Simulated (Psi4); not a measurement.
CH$_{4}$FO$_{2}$Si: single-point calculation

- system: CH$_{4}$FO$_{2}$Si, multiplicity 2, SMILES CO[Si](O)F
- method: HF/6-311+G**, UHF (Psi4 1.11)

The geometry comes from this level: PBE0-D4/def2-TZVP.

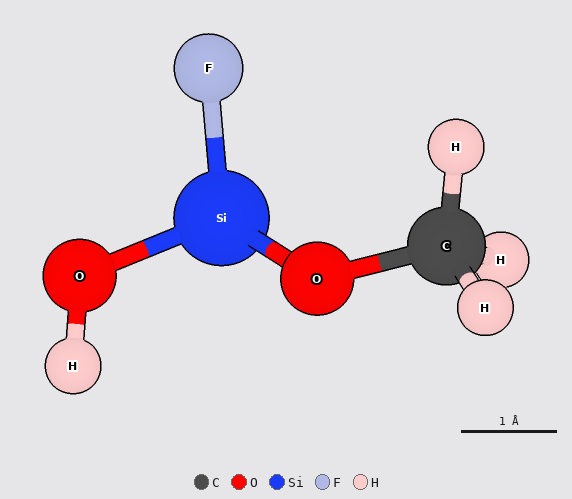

Fig. 1: The structure (ball-and-stick view, seen at a tilt).

## The input (run.py)
```python
import psi4

psi4.set_memory('1600 MB')
psi4.set_num_threads(1)
psi4.core.set_output_file('run.log', False)

molecule = psi4.geometry("""
0 2
C     -1.470900    -0.166400     0.285600
O     -0.176400    -0.422300    -0.222400
Si     1.195900     0.328500     0.241800
O      2.418000    -0.205200    -0.698200
F      1.096200     1.897800    -0.031000
H     -2.157500    -0.876500    -0.176200
H     -1.508700    -0.297900     1.371300
H     -1.794400     0.848900     0.039900
H      2.486300    -1.153200    -0.827900
symmetry c1
""")

psi4.set_options(dict(basis='6-311+G**', reference='uhf', scf_type='df', guess='huckel'))

result, w = psi4.energy('hf', molecule=molecule, return_wfn=True)
print(f'hf energy: {result:.10f} Eh')
for k, v in sorted(psi4.core.scalar_variables().items()):
    print(f'{k:45s} {v:18.10f}')
```

Machine: 1 thread of AMD EPYC (Zen 3), 16 GiB of memory available, shared host.

Command:
```bash
python run.py
```

## The program's output
```
=> Loading Basis Set <=

    Name: 6-311+G**
    Role: ORBITAL
    Keyword: BASIS

         ---------------------------------------------------------
                                   SCF
                              UHF Reference
                        1 Threads,   1525 MiB Core
         ---------------------------------------------------------

  ==> Geometry <==

    Molecular point group: c1
    Full point group: C1

    Geometry (in Angstrom), charge = 0, multiplicity = 2:

       Center              X                  Y                   Z               Mass
    ------------   -----------------  -----------------  -----------------  -----------------
         C           -2.202395503004    -0.500325184181     0.335197243271    12.000000000000
         O           -0.907895503004    -0.756225184181    -0.172802756729    15.994914619570
         SI           0.464404496996    -0.005425184181     0.291397243271    27.976926534650
         O            1.686504496996    -0.539125184181    -0.648602756729    15.994914619570
         F            0.364704496996     1.563874815819     0.018597243271    18.998403162730
         H           -2.888995503004    -1.210425184181    -0.126602756729     1.007825032230
         H           -2.240195503004    -0.631825184181     1.420897243271     1.007825032230
         H           -2.525895503004     0.514974815819     0.089497243271     1.007825032230
         H            1.754804496996    -1.487125184181    -0.778302756729     1.007825032230

  Running in c1 symmetry.

  Rotational constants: A =      0.23256  B =      0.10234  C =      0.07587 [cm^-1]
  Rotational constants: A =   6971.85441  B =   3068.20740  C =   2274.55928 [MHz]
  Nuclear repulsion =  246.926901138976717

  Charge       = 0
  Multiplicity = 2
  Electrons    = 49
  Nalpha       = 25
  Nbeta        = 24

  ==> Algorithm <==

  SCF Algorithm Type is DF.
  DIIS enabled.
  MOM disabled.
  Fractional occupation disabled.
  Guess Type is HUCKEL.
  Energy threshold   = 1.00e-06
  Density threshold  = 1.00e-06
  Integral threshold = 1.00e-12

  ==> Primary Basis <==

  Basis Set: 6-311+G**
    Blend: 6-311+G**
    Number of shells: 70
    Number of basis functions: 142
    Number of Cartesian functions: 147
    Spherical Harmonics?: true
    Max angular momentum: 2

   => Loading Basis Set <=

    Name: (6-311+G** AUX)
    Role: JKFIT
    Keyword: DF_BASIS_SCF

  ==> Integral Setup <==

  DFHelper Memory: AOs need 0.105 GiB; user supplied 1.118 GiB.
  SCF_SUBTYPE=INCORE selected. In-core MEM_DF algorithm will be used.
  Using in-core AOs.

  ==> MemDFJK: Density-Fitted J/K Matrices <==

    J tasked:                   Yes
    K tasked:                   Yes
    wK tasked:                   No
    Memory [MiB]:              1144
    Algorithm:                 Core
    Schwarz Cutoff:           1E-12
    Mask sparsity (%):       5.4751
    Fitting Condition:        1E-10

   => Auxiliary Basis Set <=

  Basis Set: (6-311+G** AUX)
    Blend: HEAVY-AUG-CC-PVTZ-JKFIT
    Number of shells: 202
    Number of basis functions: 682
    Number of Cartesian functions: 844
    Spherical Harmonics?: true
    Max angular momentum: 4

  Minimum eigenvalue in the overlap matrix is 9.6713158315E-04.
  Reciprocal condition number of the overlap matrix is 1.1461242321E-04.
    Using symmetric orthogonalization.

  ==> Pre-Iterations <==

   -------------------------------------------------------
    Irrep   Nso     Nmo     Nalpha   Nbeta   Ndocc  Nsocc
   -------------------------------------------------------
     A        142     142      25      24      24       1
   -------------------------------------------------------
    Total     142     142      25      24      24       1
   -------------------------------------------------------

  ==> Iterations <==

                           Total Energy        Delta E     RMS |[F,P]|

   @DF-UHF iter   1:  -577.16046991000701   -5.77160e+02   1.45058e-02 ADIIS/DIIS
   @DF-UHF iter   2:  -578.37256509085466   -1.21210e+00   3.61824e-03 ADIIS/DIIS
   @DF-UHF iter   3:  -578.47385393924424   -1.01289e-01   1.35112e-03 ADIIS/DIIS
   @DF-UHF iter   4:  -578.48904093905151   -1.51870e-02   3.19104e-04 ADIIS/DIIS
   @DF-UHF iter   5:  -578.49034556687229   -1.30463e-03   1.20101e-04 ADIIS/DIIS
   @DF-UHF iter   6:  -578.49061487191432   -2.69305e-04   4.51211e-05 DIIS
   @DF-UHF iter   7:  -578.49067203479422   -5.71629e-05   2.29787e-05 DIIS
   @DF-UHF iter   8:  -578.49068987588726   -1.78411e-05   1.00007e-05 DIIS
   @DF-UHF iter   9:  -578.49069266982190   -2.79393e-06   4.48402e-06 DIIS
   @DF-UHF iter  10:  -578.49069320902595   -5.39204e-07   1.58131e-06 DIIS
   @DF-UHF iter  11:  -578.49069329352665   -8.45007e-08   6.20429e-07 DIIS
  Energy and wave function converged.

  ==> Post-Iterations <==

   @Spin Contamination Metric:   2.953485533E-03
   @S^2 Expected:                7.500000000E-01
   @S^2 Observed:                7.529534855E-01
   @S   Expected:                5.000000000E-01
   @S   Observed:                5.000000000E-01

    Orbital Energies [Eh]
    ---------------------

    Alpha Occupied:

       1A    -68.866847     2A    -26.290571     3A    -20.578745
       4A    -20.575457     5A    -11.295725     6A     -6.206145
       7A     -4.316955     8A     -4.311539     9A     -4.310573
      10A     -1.597718    11A     -1.389195    12A     -1.364566
      13A     -0.953026    14A     -0.793037    15A     -0.723393
      16A     -0.700546    17A     -0.680031    18A     -0.654821
      19A     -0.644212    20A     -0.635600    21A     -0.586332
      22A     -0.549074    23A     -0.510937    24A     -0.485786
      25A     -0.364681

    Alpha Virtual:

      26A      0.061154    27A      0.064713    28A      0.077173
      29A      0.084134    30A      0.107778    31A      0.113992
      32A      0.119139    33A      0.160346    34A      0.170938
      35A      0.191859    36A      0.224373    37A      0.250886
      38A      0.274785    39A      0.276713    40A      0.289361
      41A      0.300159    42A      0.307244    43A      0.326944
      44A      0.327779    45A      0.359451    46A      0.374287
      47A      0.392211    48A      0.400550    49A      0.405534
      50A      0.418960    51A      0.436685    52A      0.446927
      53A      0.467351    54A      0.482588    55A      0.489100
      56A      0.547726    57A      0.579331    58A      0.602989
      59A      0.682503    60A      0.723085    61A      0.740317
      62A      0.803564    63A      0.812748    64A      0.865857
      65A      0.886850    66A      0.921706    67A      1.001865
      68A      1.106193    69A      1.152824    70A      1.183006
      71A      1.234819    72A      1.275466    73A      1.314736
      74A      1.331498    75A      1.373127    76A      1.414814
      77A      1.426584    78A      1.449319    79A      1.478595
      80A      1.512031    81A      1.556657    82A      1.625894
      83A      1.661954    84A      1.662408    85A      1.688349
      86A      1.703443    87A      1.730173    88A      1.789158
      89A      1.807935    90A      1.857494    91A      1.936796
      92A      1.943811    93A      1.971187    94A      2.032721
      95A      2.291784    96A      2.303806    97A      2.372741
      98A      2.407617    99A      2.458721   100A      2.746980
     101A      2.796441   102A      2.801953   103A      2.821641
     104A      2.823876   105A      2.853606   106A      3.134833
     107A      3.237986   108A      3.255463   109A      3.358584
     110A      3.374697   111A      3.468809   112A      3.486952
     113A      3.519089   114A      3.646591   115A      3.797241
     116A      4.170806   117A      4.194378   118A      4.205489
     119A      4.220441   120A      4.237143   121A      4.282539
     122A      4.306277   123A      4.460021   124A      4.624178
     125A      5.518011   126A      5.556214   127A      5.572221
     128A      5.623716   129A      6.036364   130A      6.084077
     131A      6.306411   132A      6.952586   133A      6.983019
     134A      7.016793   135A     12.189805   136A     12.335636
     137A     12.366188   138A     25.047176   139A     51.579435
     140A     51.584727   141A     68.786972   142A    144.041667

    Beta Occupied:

       1A    -68.860251     2A    -26.286971     3A    -20.574341
       4A    -20.570780     5A    -11.295881     6A     -6.195870
       7A     -4.307676     8A     -4.306867     9A     -4.298028
      10A     -1.586831    11A     -1.376260    12A     -1.351725
      13A     -0.949648    14A     -0.776871    15A     -0.712538
      16A     -0.685351    17A     -0.663440    18A     -0.650041
      19A     -0.637659    20A     -0.633536    21A     -0.565803
      22A     -0.535535    23A     -0.498193    24A     -0.477465

    Beta Virtual:

      25A      0.027640    26A      0.066820    27A      0.072316
      28A      0.084748    29A      0.096259    30A      0.114469
      31A      0.119503    32A      0.128859    33A      0.165105
      34A      0.201069    35A      0.219852    36A      0.233058
      37A      0.257449    38A      0.279781    39A      0.280623
      40A      0.297603    41A      0.303780    42A      0.311831
      43A      0.329382    44A      0.340820    45A      0.363868
      46A      0.375648    47A      0.397497    48A      0.409960
      49A      0.412529    50A      0.422350    51A      0.441614
      52A      0.451459    53A      0.477684    54A      0.495016
      55A      0.509205    56A      0.552214    57A      0.584246
      58A      0.606925    59A      0.693482    60A      0.726160
      61A      0.761460    62A      0.807046    63A      0.814712
      64A      0.876643    65A      0.901953    66A      0.934297
      67A      1.053535    68A      1.112201    69A      1.158963
      70A      1.188157    71A      1.238143    72A      1.284210
      73A      1.326314    74A      1.339198    75A      1.376329
      76A      1.419036    77A      1.438766    78A      1.470790
      79A      1.494363    80A      1.525026    81A      1.558964
      82A      1.630275    83A      1.664177    84A      1.667134
      85A      1.692225    86A      1.704566    87A      1.734350
      88A      1.789708    89A      1.808291    90A      1.861882
      91A      1.937346    92A      1.945036    93A      1.973798
      94A      2.033666    95A      2.295988    96A      2.304312
      97A      2.375091    98A      2.408148    99A      2.459176
     100A      2.747082   101A      2.796662   102A      2.802161
     103A      2.822132   104A      2.824526   105A      2.853964
     106A      3.135281   107A      3.247377   108A      3.264354
     109A      3.361799   110A      3.381533   111A      3.473529
     112A      3.493669   113A      3.523180   114A      3.654333
     115A      3.804306   116A      4.171146   117A      4.195585
     118A      4.208649   119A      4.223731   120A      4.241305
     121A      4.290311   122A      4.310582   123A      4.462806
     124A      4.631127   125A      5.527979   126A      5.563295
     127A      5.575843   128A      5.631479   129A      6.039054
     130A      6.087231   131A      6.319960   132A      6.957676
     133A      6.984496   134A      7.023383   135A     12.204681
     136A     12.338136   137A     12.368415   138A     25.047073
     139A     51.582310   140A     51.587758   141A     68.789239
     142A    144.047696

    Final Occupation by Irrep:
              A
    DOCC [    24 ]
    SOCC [     1 ]
    NA   [    25 ]
    NB   [    24 ]

  @DF-UHF Final Energy:  -578.49069329352665

   => Energetics <=

    Nuclear Repulsion Energy =            246.9269011389767172
    One-Electron Energy =               -1292.6521677010218809
    Two-Electron Energy =                 467.2345732685185453
    Total Energy =                       -578.4906932935266468

  UHF NO Occupations:
  HONO-2 :   23  A 1.9996960
  HONO-1 :   24  A 1.9990975
  HONO-0 :   25  A 1.0000000
  LUNO+0 :   26  A 0.0009025
  LUNO+1 :   27  A 0.0003040
  LUNO+2 :   28  A 0.0001395
  LUNO+3 :   29  A 0.0000376

Computation Completed

Properties will be evaluated at   0.000000,   0.000000,   0.000000 [a0]

Properties computed using the SCF density matrix

 Multipole Moments:

 ------------------------------------------------------------------------------------
     Multipole            Electronic (a.u.)      Nuclear  (a.u.)        Total (a.u.)
 ------------------------------------------------------------------------------------

 L = 1.  Multiply by 2.5417464519 to convert [e a0] to [Debye]
 Dipole X            :          5.2238859           -5.8615140           -0.6376281
 Dipole Y            :          3.1974503           -4.1200452           -0.9225949
 Dipole Z            :          0.0105015            0.5524896            0.5629911
 Magnitude           :                                                    1.2548745

 ------------------------------------------------------------------------------------

	total time  =          3 seconds =       0.05 minutes
```

## Standard output
```
hf energy: -578.4906932935 Eh
CURRENT ENERGY                                   -578.4906932935
CURRENT REFERENCE ENERGY                         -578.4906932935
DD SOLVATION ENERGY                                 0.0000000000
HF KINETIC ENERGY                                 578.2703699821
HF POTENTIAL ENERGY                             -1156.7610632756
HF TOTAL ENERGY                                  -578.4906932935
HF VIRIAL RATIO                                     2.0003810040
NUCLEAR REPULSION ENERGY                          246.9269011390
ONE-ELECTRON ENERGY                             -1292.6521677010
PCM POLARIZATION ENERGY                             0.0000000000
PE ENERGY                                           0.0000000000
SCF ITERATION ENERGY                             -578.4906932935
SCF ITERATIONS                                     11.0000000000
SCF TOTAL ENERGY                                 -578.4906932935
TWO-ELECTRON ENERGY                               467.2345732685
```

## Summary

| quantity | value |
| --- | --- |
| outcome | converged |
| total energy | −578.490693 hartree |
| basis functions | 142 |
| ⟨S²⟩ | 0.753 |
| dipole moment | 3.19 D |
| wall time | 5.1 s |
| peak memory | 0.31 GiB |
